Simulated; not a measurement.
# Phonons of HfNiAg in the AlB2 type

Question: is the lattice of HfNiAg in the AlB2 type stable, and if so, what are its coupling constant and resistivity?

Program: an electronic-structure code. Level of theory: DFT PBE, scalar-relativistic, plane waves, PAW; PAW set soft_1. Results are calculated unless marked as measured.

The structure was built from a prototype and need not be the compound's stable phase.

### Step 1. Set-up

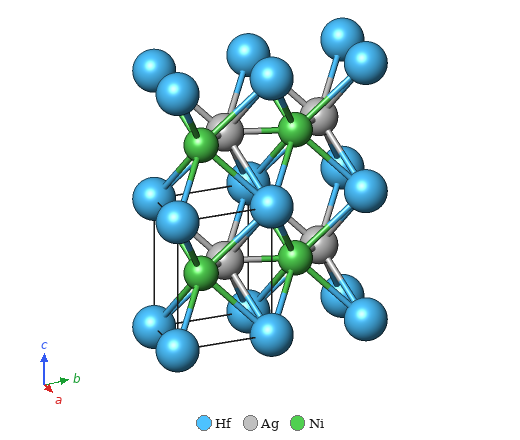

Start, viewed slightly off an axis; hafnium blue, silver light grey, nickel green. 1×2×2 cells are drawn. Some periodic images of atoms are drawn too.

### Step 2. A first look on a coarse mesh

One cheap point first: pressure, gap and cost.

input.yaml

```yaml
crystal:
  lattice:
    - [3.81412, 0.0, 0.0]
    - [-1.90706, 3.30313, 0.0]
    - [0.0, 0.0, 4.00483]
  atoms:
    - { symbol: Hf, position: [0.0, 0.0, 0.0] }
    - { symbol: Ag, position: [0.33333333, 0.66666667, 0.5] }
    - { symbol: Ni, position: [0.66666667, 0.33333333, 0.5] }
kpoints:
  mp_grid: { grid: [6, 6, 4] }
hamiltonian:
  xc: pbe
  pseudopotentials: { kind: paw, paw: { folder: soft_1 } }
scf:
  occupations: { method: gaussian, width: 0.1 }
output:
  forces: true
  stress: true
  eigenvalues: true
```

The run is started by

```sh
dft run input.yaml --threads 4 --pin off --max-ram 12288MiB --backend cpu --events-out ev --progress --plain --runs-dir out
```

Numbers of over 12 decimals in the logs are rounded to 6 here.

What it wrote:

```text
[the first part of the log is left out]
E sigma→0 (E₀):  -29150.777393 eV
Entropy (-TS):   -0.014919 eV (-4.973 meV/atom)
Fermi energy:    18.408822 eV
--- Per-component energies (eV) ---
  E_band       = -557.963607
  E_kinetic    = 1216.853060
  E_local      = -11671.622056  (includes V_loc(G=0)·N_el)
  E_nonlocal   = -24.773716
  E_hartree    = 5842.941591
  E_xc         = -539.385547
  E_vxc        = -603.174348  (∫ρ·V_xc dr)
  E_paw        = -13310.815848  (= ΣΔE_a)
  E_vpaw       = -1161.116573  (= ΣTr[D̂ρ^β])
  E_aug_tail   = 0.001368  (compensation charges beyond the density's cutoff)
  E_ewald      = -10663.968785
  E_smearing   = -0.014919  (= −TS)
  E_closure    = -0.000000  (closes the sum)
  Σ components = -29150.784853   (vs F -29150.784853, Δ=0.00e0)
--- Forces (eV/Å), atoms counted from 1 ---
  atom   1  Hf     0.00000000     0.00000000     0.00000000
  atom   2  Ag     0.00000000    -0.00000000     0.00000000
  atom   3  Ni    -0.00000000     0.00000000     0.00000000
  max |Σ_I F_I| component: 5.55e-17 eV/Å
--- Stress (GPa, compression-positive) ---
       33.126019       0.000000       0.000000
        0.000000      33.126019       0.000000
        0.000000       0.000000     -10.582975
  P = ⅓ Tr σ = 18.5564 GPa (185.564 kbar)
--- Band table (eV; the first three rows and the last of 21) ---
  k-point 0: bands = ["-84.9167", "-74.9761", "-45.3991", "-45.3991", "-45.2672", "-44.7721", "-38.4768", "-38.4768", "-38.3569", "-13.3228", "-13.2821", "-13.2821", "5.2756", "5.2820", "5.2864", "5.2864", "5.2914", "5.2914", "5.2936", "9.7484", "11.6824", "12.1403", "12.1403", "12.5021", "12.5021", "15.8643", "15.8643", "16.2455", "16.3918", "16.3918", "18.5448", "18.5448", "18.5968", "20.0350", "20.9925", "20.9925", "26.6013", "27.0136"]
  k-point 1: bands = ["-84.9167", "-74.9761", "-45.3991", "-45.3991", "-45.2679", "-44.7713", "-38.4768", "-38.4768", "-38.3571", "-13.3445", "-13.2811", "-13.2811", "5.2764", "5.2786", "5.2889", "5.2889", "5.2930", "5.2930", "5.2936", "10.3841", "11.9696", "12.0444", "12.0444", "12.4019", "12.4019", "15.7217", "15.7217", "15.9438", "16.4823", "16.4823", "17.2066", "19.2123", "19.2123", "19.9718", "20.8091", "20.8091", "26.4935", "27.3389"]
  k-point 2: bands = ["-84.9167", "-74.9761", "-45.3991", "-45.3991", "-45.2687", "-44.7705", "-38.4767", "-38.4767", "-38.3573", "-13.3661", "-13.2801", "-13.2801", "5.2751", "5.2774", "5.2917", "5.2917", "5.2937", "5.2944", "5.2944", "11.1552", "11.9923", "11.9923", "12.2560", "12.2560", "13.0738", "13.7823", "15.6704", "15.6704", "16.5192", "16.5192", "16.9231", "19.9719", "19.9719", "20.3293", "20.6452", "20.6452", "26.0576", "26.0576"]
  k-point 20: bands = ["-84.9167", "-74.9773", "-45.4031", "-45.3895", "-45.2670", "-44.7686", "-38.4882", "-38.4721", "-38.3584", "-13.3481", "-13.3409", "-13.3390", "5.2797", "5.2817", "5.2878", "5.2880", "5.2886", "5.2947", "5.2955", "11.4271", "11.7692", "11.9775", "12.2996", "12.6780", "14.6778", "15.4529", "15.6070", "16.5967", "16.7883", "16.8960", "17.6500", "17.6822", "17.8387", "18.2294", "21.0187", "21.9447", "23.7698", "23.9358"]
```

The job ended after 1.3 s (4 threads of Arm Neoverse V2, shared host; peak memory 0.42 GiB; 4.6 s of CPU time).

This run has no spin polarisation, although Ni can carry a moment.

This step gave:

```yaml
pressure: 18.56 GPa
volume_per_atom: 16.82 Å³/atom
metallic_on_mesh: yes
gap_on_the_k_mesh: 0 eV
```

The start is at 19 GPa on this mesh and has no gap.

### Step 3. Rough relaxation

The start is far from rest, so a relaxation with loose thresholds does the first part.

input.yaml: that of step 2 with these lines changed.

```diff
@@ -10,3 +10,3 @@
 kpoints:
-  mp_grid: { grid: [6, 6, 4] }
+  mp_grid: { grid: [6, 6, 6] }
 hamiltonian:
@@ -20 +20,6 @@
   eigenvalues: true
+relax:
+  adjacent_minimum: "off"
+  f_tol: 0.05
+  max_steps: 80
+  cell: { stress_tol: 0.5 }
```

What it wrote:

```text
[...]
Crystal: 3 atoms, lattice volume = 50.455 Å³
Basis set: ecut = 420 eV, 985 PW (Γ), exchange–correlation on 54×54×54 points (8 copies of the dense FFT grid, shifted against one another)
Bands: 38, of which v1, the nominal top of the filled ones, is band 32 counted from 1 (31 counted from 0)
Symmetry: 12 space group operations
[...]
k-points: 28 of 216 (time reversal used)
[...]
SCF iter   1: F=—  HF=-29155.677770 eV  |F-HF|=—  |Δ(HF+E_count)|=         —  Δρ=2.29e-1  dr2=3.87e1  ethr=3.10e-3  ⟨swp⟩=5.0  Hψ=3387  notcnv=0
[...]
SCF iter  12: F=-29150.751845 eV  HF=-29150.751845 eV  |F-HF|=6.06e-8  |Δ(HF+E_count)|=   3.38e-8  Δρ=1.03e-5  dr2=4.32e-8  ethr=1.46e-10  ⟨swp⟩=4.5  Hψ=3908  notcnv=0
SCF 1 converged in 12 iterations: F = -29150.751845 eV  dr2 = 4.32e-8
[...]
relax step   1: F+E_penalty+E_count = -29150.75184455 eV  Δ(F+E_penalty+E_count) = +0.000e0 eV  max|allowed force component| = 6.785e-17 eV/Å  Δτ_max = 0.0000 Å  P = +18.479 GPa  Ω = 50.455 Å³  (12 SCF iters, dr2 threshold 1.00e-7 eV, accepted)
Crystal: 3 atoms, lattice volume = 53.367 Å³
Basis set: ecut = 420 eV, 1057 PW (Γ), exchange–correlation on 54×54×54 points (8 copies of the dense FFT grid, shifted against one another)
[...]
iter 1 solved again at ethr=2.82e-4 eV; its pass at ethr=3.10e-3 eV (dr2=1.77e-1 eV) is discarded
[...]
SCF iter   9: F=-29151.566231 eV  HF=-29151.566231 eV  |F-HF|=1.83e-7  |Δ(HF+E_count)|=   5.91e-8  Δρ=2.34e-5  dr2=2.36e-7  ethr=4.76e-10  ⟨swp⟩=9.6  Hψ=5776  notcnv=0
SCF 2 converged in 9 iterations: F = -29151.566231 eV  dr2 = 2.36e-7
relax step   2: F+E_penalty+E_count = -29151.56623126 eV  Δ(F+E_penalty+E_count) = -8.144e-1 eV  max|allowed force component| = 2.930e-17 eV/Å  Δτ_max = 0.0000 Å  P = +4.184 GPa  Ω = 53.367 Å³  energy of the carried Pulay correction = -1.671e-3 eV  (9 SCF iters, dr2 threshold 3.00e-7 eV, accepted)
Crystal: 3 atoms, lattice volume = 52.953 Å³
Basis set: ecut = 420 eV, 1021 PW (Γ), exchange–correlation on 54×54×54 points (8 copies of the dense FFT grid, shifted against one another)
[...]
SCF iter   8: F=-29151.975778 eV  HF=-29151.975778 eV  |F-HF|=1.70e-8  |Δ(HF+E_count)|=   4.20e-8  Δρ=1.22e-5  dr2=5.27e-8  ethr=4.76e-10  ⟨swp⟩=4.8  Hψ=4992  notcnv=0
SCF 3 converged in 8 iterations: F = -29151.975778 eV  dr2 = 5.27e-8
relax step   3: F+E_penalty+E_count = -29151.97577802 eV  Δ(F+E_penalty+E_count) = -4.095e-1 eV  max|allowed force component| = 6.630e-17 eV/Å  Δτ_max = 0.0000 Å  P = +2.051 GPa  Ω = 52.953 Å³  energy of the carried Pulay correction = -1.606e-3 eV  (8 SCF iters, dr2 threshold 3.00e-7 eV, accepted)
[... from here on, the SCF cycles and remarks between the steps are left out ...]
relax step   4: F+E_penalty+E_count = -29152.28812118 eV  Δ(F+E_penalty+E_count) = -3.123e-1 eV  max|allowed force component| = 6.476e-17 eV/Å  Δτ_max = 0.0000 Å  P = +1.069 GPa  Ω = 52.158 Å³  energy of the carried Pulay correction = -1.334e-3 eV  (8 SCF iters, dr2 threshold 3.00e-7 eV, accepted)
relax step   5: F+E_penalty+E_count = -29152.49125302 eV  Δ(F+E_penalty+E_count) = -2.031e-1 eV  max|allowed force component| = 5.397e-18 eV/Å  Δτ_max = 0.0000 Å  P = +1.063 GPa  Ω = 51.052 Å³  energy of the carried Pulay correction = -8.895e-4 eV  (8 SCF iters, dr2 threshold 3.00e-7 eV, accepted)
relax step   6: F+E_penalty+E_count = -29152.62137470 eV  Δ(F+E_penalty+E_count) = -1.301e-1 eV  max|allowed force component| = 9.252e-18 eV/Å  Δτ_max = 0.0000 Å  P = +1.438 GPa  Ω = 49.896 Å³  energy of the carried Pulay correction = -4.062e-4 eV  (8 SCF iters, dr2 threshold 3.00e-7 eV, accepted)
relax step   7: F+E_penalty+E_count = -29152.63838716 eV  Δ(F+E_penalty+E_count) = -1.701e-2 eV  max|allowed force component| = 3.701e-17 eV/Å  Δτ_max = 0.0000 Å  P = +0.721 GPa  Ω = 49.636 Å³  energy of the carried Pulay correction = -3.355e-4 eV  (8 SCF iters, dr2 threshold 3.00e-7 eV, accepted)
relax step   8: F+E_penalty+E_count = -29152.63816400 eV  Δ(F+E_penalty+E_count) = +2.232e-4 eV  max|allowed force component| = 2.159e-17 eV/Å  Δτ_max = 0.0000 Å  P = -0.707 GPa  Ω = 50.090 Å³  energy of the carried Pulay correction = -5.840e-4 eV  (7 SCF iters, dr2 threshold 3.00e-7 eV, accepted)
relax step   9: F+E_penalty+E_count = -29152.63884057 eV  Δ(F+E_penalty+E_count) = -6.766e-4 eV  max|allowed force component| = 2.236e-17 eV/Å  Δτ_max = 0.0000 Å  P = +0.038 GPa  Ω = 49.827 Å³  energy of the carried Pulay correction = -4.436e-4 eV  (7 SCF iters, dr2 threshold 3.00e-7 eV, accepted)
relax step  10: F+E_penalty+E_count = -29152.68105070 eV  Δ(F+E_penalty+E_count) = -4.221e-2 eV  max|allowed force component| = 2.698e-17 eV/Å  Δτ_max = 0.0000 Å  P = +1.529 GPa  Ω = 49.827 Å³  stress off target by 2.29e0 GPa  SCF on the basis re-selected at this cell (its energy is not comparable with the rows above)  (9 SCF iters)
relax step  11: F+E_penalty+E_count = -29152.68879432 eV  Δ(F+E_penalty+E_count) = -7.744e-3 eV  max|allowed force component| = 2.621e-17 eV/Å  Δτ_max = 0.0000 Å  P = +0.483 GPa  Ω = 50.028 Å³  energy of the carried Pulay correction = -1.405e-4 eV  (7 SCF iters, dr2 threshold 3.00e-7 eV, accepted)
relax step  12: F+E_penalty+E_count = -29152.68954935 eV  Δ(F+E_penalty+E_count) = -7.550e-4 eV  max|allowed force component| = 4.009e-17 eV/Å  Δτ_max = 0.0000 Å  P = -0.032 GPa  Ω = 50.131 Å³  energy of the carried Pulay correction = -2.123e-4 eV  (6 SCF iters, dr2 threshold 3.00e-7 eV, accepted)
[...]
SCF iter   6: F=-29152.689778 eV  HF=-29152.689778 eV  |F-HF|=4.00e-10  |Δ(HF+E_count)|=  1.16e-10  Δρ=7.01e-7  dr2=4.70e-10  ethr=4.76e-12  ⟨swp⟩=5.2  Hψ=4280  notcnv=0
SCF 13 converged in 6 iterations: F = -29152.689778 eV  dr2 = 4.70e-10
relax step  13: F+E_penalty+E_count = -29152.68977772 eV  Δ(F+E_penalty+E_count) = -2.284e-4 eV  max|allowed force component| = 3.855e-17 eV/Å  Δτ_max = 0.0000 Å  P = -0.037 GPa  Ω = 50.131 Å³  stress off target by 7.08e-2 GPa  SCF on the basis re-selected at this cell (its energy is not comparable with the rows above)  (6 SCF iters)
[...]
SCF converged after 6 iterations
Free energy (F): -29152.689778 eV
[...]
Internal energy: -29152.675166 eV  (E = F + TS)
E sigma→0 (E₀):  -29152.682472 eV
Entropy (-TS):   -0.014612 eV (-4.871 meV/atom)
Fermi energy:    17.890365 eV
[...]
--- Stress (GPa, compression-positive) ---
       -0.070839      -0.000000      -0.000000
        0.000000      -0.070839       0.000000
       -0.000000       0.000000       0.030952
  P = ⅓ Tr σ = -0.0369 GPa (-0.369 kbar)
--- Band table (eV; the first three rows and the last of 28) ---
  k-point 0: bands = [... 28 lower, 16.9497, 16.9497, 17.3401, 17.3899, 17.3899, 22.4503, 22.4503, 23.1514, ... 2 higher]
  k-point 1: bands = [... 28 lower, 16.6558, 16.6558, 18.1606, 18.2390, 18.2390, 21.0292, 21.0292, 23.3237, ... 2 higher]
  k-point 2: bands = [... 28 lower, 16.3480, 16.6199, 19.1460, 19.8198, 19.8198, 19.8865, 19.8865, 23.4007, ... 2 higher]
  k-point 27: bands = [... 28 lower, 16.7055, 17.0697, 17.8849, 18.0887, 18.1718, 19.3974, 21.4577, 22.9521, ... 2 higher]
--- Relaxed structure (11 steps of the walk, 11 accepted, 2 SCFs on fresh bases) ---
  F+E_penalty+E_count = -29152.68977772 eV   max|allowed force component| = 3.855e-17 eV/Å   (the final SCF, on the basis selected at the relaxed cell)
  cell:  # Å, volume = 50.1307 Å³
    - [4.447452, 0, 0.0]
    - [-2.223726, 3.851607, 0.0]
    - [0.0, 0.0, 2.926511]
  atoms:
    - { symbol: Hf, position: [0, 0, 0.0] }
    - { symbol: Ag, position: [0.333333, 0.666667, 0.500000] }
    - { symbol: Ni, position: [0.666667, 0.333333, 0.500000] }
```

The job ended after 24 s (4 threads; peak memory 0.51 GiB).

Step by step:

```csv
step,energy less that of the first step (eV),largest force component (eV/Å),pressure (GPa),volume (Å³)
1,0.0000,0.0000,18.48,50.45
2,-0.8144,0.0000,4.18,53.37
3,-1.2239,0.0000,2.05,52.95
4,-1.5363,0.0000,1.07,52.16
5,-1.7394,0.0000,1.06,51.05
6,-1.8695,0.0000,1.44,49.90
7,-1.8865,0.0000,0.72,49.64
8,-1.8863,0.0000,-0.71,50.09
9,-1.8870,0.0000,0.04,49.83
10*,-1.9292,0.0000,1.53,49.83
11,-1.9369,0.0000,0.48,50.03
12,-1.9377,0.0000,-0.03,50.13
13*,-1.9379,0.0000,-0.04,50.13
```

Relaxation steps marked * repeat the geometry before them on a plane-wave basis chosen anew for their cell, so energy and pressure can jump there.

The run keeps the 12 symmetry operations that it works with, so distortions that break them were not tested.

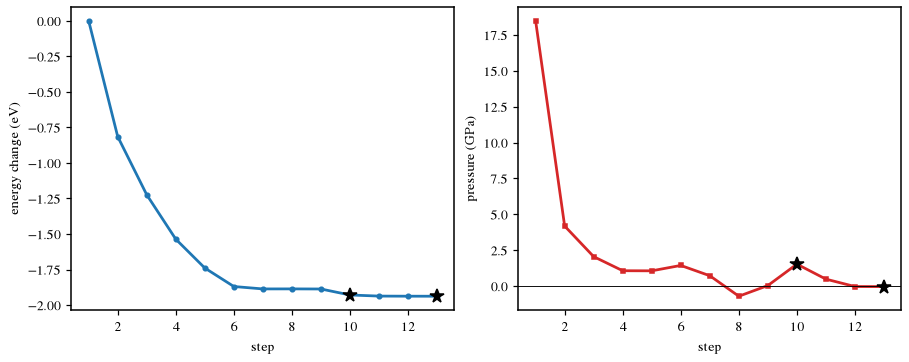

Energy and pressure along the relaxation. Stars mark steps on a basis chosen anew.

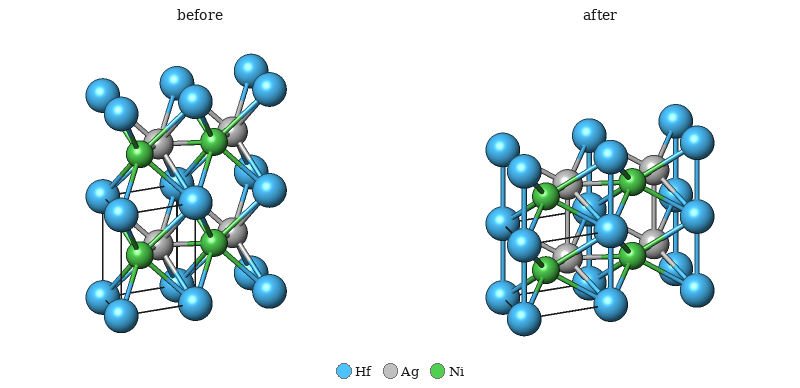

Before and after, at one scale.

```csv
cell as run,before,after,change
a (Å),3.814,4.447,+16.6 %
b (Å),3.814,4.447,+16.6 %
c (Å),4.005,2.927,-26.9 %
volume (Å³/atom),16.82,16.71,-0.6 %
```

Final coordinates:

```cif
data_structure
_symmetry_space_group_name_H-M 'P 1'
_symmetry_Int_Tables_number 1
_cell_length_a 4.4475
_cell_length_b 4.4475
_cell_length_c 2.9265
_cell_angle_alpha 90.000
_cell_angle_beta 90.000
_cell_angle_gamma 120.000
_cell_volume 50.13
loop_
_atom_site_label
_atom_site_type_symbol
_atom_site_fract_x
_atom_site_fract_y
_atom_site_fract_z
_atom_site_occupancy
Hf1 Hf 0.00000 0.00000 0.00000 1
Ag2 Ag 0.33333 0.66667 0.50000 1
Ni3 Ni 0.66667 0.33333 0.50000 1
```

Numbers from this step:

```yaml
pressure: -0.03691 GPa
volume_per_atom: 16.71 Å³/atom
```

The largest force is now zero by symmetry and the largest stress component 0.071 GPa.

### Step 4. Relaxation

Lattice constant and positions set the bands and the force constants, so the cell is relaxed first.

input.yaml, the sections that differ from step 3:

```yaml
crystal:
  lattice:
    - [4.4474522295, 0.0, 0.0]
    - [-2.2237261148, 3.8516066129, 0.0]
    - [0.0, 0.0, 2.9265114702]
  atoms:
    - { symbol: Hf, position: [0.0, 0.0, 0.0] }
    - { symbol: Ag, position: [0.3333333333, 0.6666666667, 0.5] }
    - { symbol: Ni, position: [0.6666666667, 0.3333333333, 0.5] }
kpoints:
  mp_grid: { grid: [9, 9, 10] }
relax:
  adjacent_minimum: "off"
  f_tol: 0.005
  max_steps: 80
  cell: { stress_tol: 0.05 }
# hamiltonian, scf, output: as in step 3
```

What it wrote:

```text
[the first part of the log is left out]
  E_vxc        = -602.031458  (∫ρ·V_xc dr)
  E_paw        = -13308.203249  (= ΣΔE_a)
  E_vpaw       = -1156.883044  (= ΣTr[D̂ρ^β])
  E_aug_tail   = 0.001297  (compensation charges beyond the density's cutoff)
  E_ewald      = -10908.810628
  E_smearing   = -0.013685  (= −TS)
  E_closure    = -0.000000  (closes the sum)
  Σ components = -29152.709052   (vs F -29152.709052, Δ=0.00e0)
[...]
--- Stress (GPa, compression-positive) ---
       -0.000007      -0.000000      -0.000000
       -0.000000      -0.000007       0.000000
       -0.000000       0.000000      -0.032584
  P = ⅓ Tr σ = -0.0109 GPa (-0.109 kbar)
--- Band table (eV; the first three rows and the last of 72) ---
[...]
--- Relaxed structure (3 steps of the walk, 2 accepted, 1 SCFs on fresh bases) ---
[...]
cell:  # Å, volume = 50.0320 Å³
    - [4.445850, 2.8857195568857168e-11, 1.3238354398982194e-19]
    - [-2.222925, 3.850219, 0]
    - [0, 0.0, 2.922858]
  atoms:
    - { symbol: Hf, position: [0, 0, 0] }
    - { symbol: Ag, position: [0.333333, 0.666667, 0.5] }
    - { symbol: Ni, position: [0.666667, 0.333333, 0.5] }
```

Run time: 17 s. Hardware: 4 threads; peak memory 0.59 GiB; 65 s of CPU time.

The steps of the relaxation:

```csv
step,energy less that of the first step (eV),largest force component (eV/Å),pressure (GPa),volume (Å³)
1,0.0000,0.0000,-0.26,50.13
2,-0.0001,0.0000,0.29,49.91
3,-0.0001,0.0000,-0.01,50.03
4,-0.0001,0.0000,-0.01,50.03
```

The log counts 1 steps on a newly chosen plane-wave basis, not all of them marked here; energy and pressure can jump at such steps. Relaxation step 2 was tried and not accepted.

```csv
"conventional cell, symmetrised",before,after,change
a (Å),4.447,4.446,-0.0 %
b (Å),4.447,4.446,-0.0 %
c (Å),2.927,2.923,-0.1 %
volume (Å³/atom),16.71,16.68,-0.2 %
```

The relaxed structure:

```cif
data_structure
_symmetry_space_group_name_H-M 'P 1'
_symmetry_Int_Tables_number 1
_cell_length_a 4.4459
_cell_length_b 4.4459
_cell_length_c 2.9229
_cell_angle_alpha 90.000
_cell_angle_beta 90.000
_cell_angle_gamma 120.000
_cell_volume 50.03
loop_
_atom_site_label
_atom_site_type_symbol
_atom_site_fract_x
_atom_site_fract_y
_atom_site_fract_z
_atom_site_occupancy
Hf1 Hf 0.00000 0.00000 0.00000 1
Ag2 Ag 0.33333 0.66667 0.50000 1
Ni3 Ni 0.66667 0.33333 0.50000 1
```

Numbers from this step:

| Property | Result |
| --- | --- |
| pressure | -0.01087 GPa |
| volume per atom | 16.68 Å³/atom |

The largest force is now zero by symmetry and the largest stress component 0.033 GPa.

[end of part 1 of 3]

[Logs are printed without paths, hosts, clocks, repeated set-up lines and the standing remarks that a program may print on its own settings, such as how far it seeks lower states.]

[Hosts, paths, dates, database ids (printed as entryN), source tags and the programs' standing remarks are cut or masked in the printed files.]
